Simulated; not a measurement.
# CuWN2: from a guess to a relaxed structure

The task: take a trial cell of CuWN2 to zero force and stress.

Computed with an electronic-structure code (DFT PBE, scalar-relativistic, plane waves, PAW, unless a step's input says otherwise).

## (1) Starting point

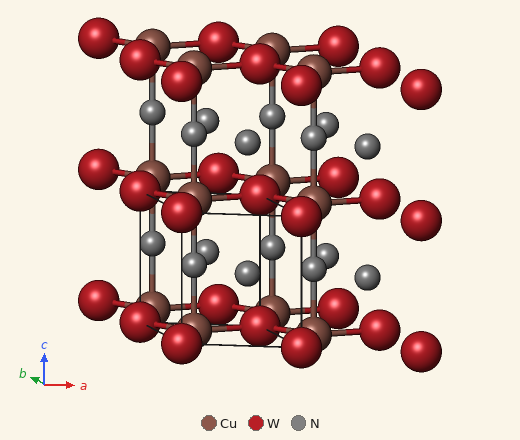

The starting structure, seen slightly off an axis (copper brown, tungsten red, nitrogen grey). 2×2×2 cells are drawn. Atoms on the faces are drawn again on the opposite ones.

Coordinates:

```cif
data_structure
_symmetry_space_group_name_H-M 'P-6m2'
_symmetry_Int_Tables_number 187
_cell_length_a 3.7728
_cell_length_b 3.7728
_cell_length_c 4.1412
_cell_angle_alpha 90.000
_cell_angle_beta 90.000
_cell_angle_gamma 120.000
_cell_volume 51.05
loop_
_atom_site_label
_atom_site_type_symbol
_atom_site_symmetry_multiplicity
_atom_site_Wyckoff_symbol
_atom_site_fract_x
_atom_site_fract_y
_atom_site_fract_z
_atom_site_occupancy
Cu1 Cu 1 a 0.00000 0.00000 0.00000 1
W1 W 1 e 0.66667 0.33333 0.00000 1
N1 N 1 b 0.00000 0.00000 0.50000 1
N2 N 1 d 0.33333 0.66667 0.50000 1
```

A structure generator made this guess: random cell by space group and Wyckoff sites (P-6m2, No. 187). Lengths come from tabulated atomic sizes and are only a guess.

## (2) The guess as it stands, on a coarse mesh

File input.yaml:

```yaml
crystal:
  lattice:
    - [3.77277907, 0.0, 0.0]
    - [-1.88638953, 3.26732252, 0.0]
    - [0.0, 0.0, 4.14117882]
  atoms:
    - { symbol: Cu, position: [0.33333333, 0.66666667, 0.0], spin: 1.0 }
    - { symbol: W, position: [0.0, 0.0, 0.0] }
    - { symbol: "N", position: [0.33333333, 0.66666667, 0.5] }
    - { symbol: "N", position: [0.66666667, 0.33333333, 0.5] }
basis:
  ecutwfc: 420
kpoints:
  mp_grid: { grid: [6, 6, 4] }
hamiltonian:
  xc: pbe
scf:
  occupations: { method: gaussian, width: 0.1 }
  lower_state_search: "off"
output:
  forces: true
  stress: true
  eigenvalues: true
  populations: true
magnetization:
  spin_polarized: true
```

Started as:

```sh
$ dft run input.yaml --threads 1 --pin off --max-ram 2560MiB --backend cpu --events-out ev --progress --plain --runs-dir out
```

Log (excerpt; [...] marks lines left out):

```text
Warning: RAYON_NUM_THREADS=1 ignored (pool sized by the plan → 1); use --threads N
[...]
Pseudopotentials: kind: paw
Pseudopotential: Cu, paw, valence charge 19, recommended cutoff 420 eV (normal), Cu.paw
Pseudopotential: W, paw, valence charge 14, recommended cutoff 420 eV (normal), W.paw
Pseudopotential: N, paw, valence charge 5, recommended cutoff 420 eV (normal), N.paw
Functional definition: PBE
[...]
Crystal: 4 atoms, lattice volume = 51.048 Å³
Basis set: ecut = 420 eV, 1009 PW (Γ), exchange–correlation on 54×54×60 points (8 copies of the dense FFT grid, shifted against one another)
Bands: 27, of which v1, the nominal top of the filled ones, is band 22 counted from 1 (21 counted from 0)
Symmetry: 12 space group operations
Space group: P-6m2 (ITA 187), of the structure as read, at distance tolerance 3.7e-5 Å
[...]
WARN: the starting moments were not kept: the SCF closed with an absolute magnetisation of 1.6e-4 μB, where they sum to 1 μB in size (1 site). That is at most 0.1 of that sum. Measured as dr2_m measures the in/out step, that magnetisation stands 5.1e-9 eV from none, at or under the [...]
Free energy (F): -17764.399275 eV
[...]
E sigma→0 (E₀):  -17764.386385 eV
Entropy (-TS):   -0.025779 eV (-6.445 meV/atom)
Fermi energy:    12.898530 eV
[...]
--- Forces (eV/Å), atoms counted from 1 ---
  atom   1  Cu    -0.00000000     0.00000000    -0.00000000
  atom   2  W      0.00000000     0.00000000     0.00000000
  atom   3  N      0.00000000    -0.00000000     0.00000000
  atom   4  N     -0.00000000     0.00000000    -0.00000000
[...]
--- Stress (GPa, compression-positive) ---
       31.050504      -0.000000      -0.000000
       -0.000000      31.050504      -0.000000
       -0.000000      -0.000000     -26.191381
  P = ⅓ Tr σ = 11.9699 GPa (119.699 kbar)
--- Band table (eV; the first three rows and the last of 42) ---
[... band rows left out ...]
[...]
--- Löwdin populations: 4 sites ---
  site symbol       q [e]    m [muB]
     0     Cu     18.1686    -0.0000
     1      W     13.6040    -0.0002
     2      N      5.5468     0.0000
     3      N      5.4538     0.0000
  spilling = 0.005274 (of n_electrons = 43.000000)
```

It took 10 s on 1 thread of Intel Xeon 6975P-C (Granite Rapids), shared host; peak memory 0.42 GiB.

By site:

| atom | Löwdin electrons |
| --- | --- |
| Cu1 | 18.17 |
| W2 | 13.60 |
| N3 | 5.55 |
| N4 | 5.45 |

The Löwdin counts miss 0.23 of the 43 electrons, which the atomic orbitals do not span, so they are no charges.

Read-out: pressure 12.0 GPa, largest force 0.00 eV/Å, gap on this mesh none (metal). A guess like this is first relaxed loosely on the coarse mesh.

(Continued in part 2 of 3.)
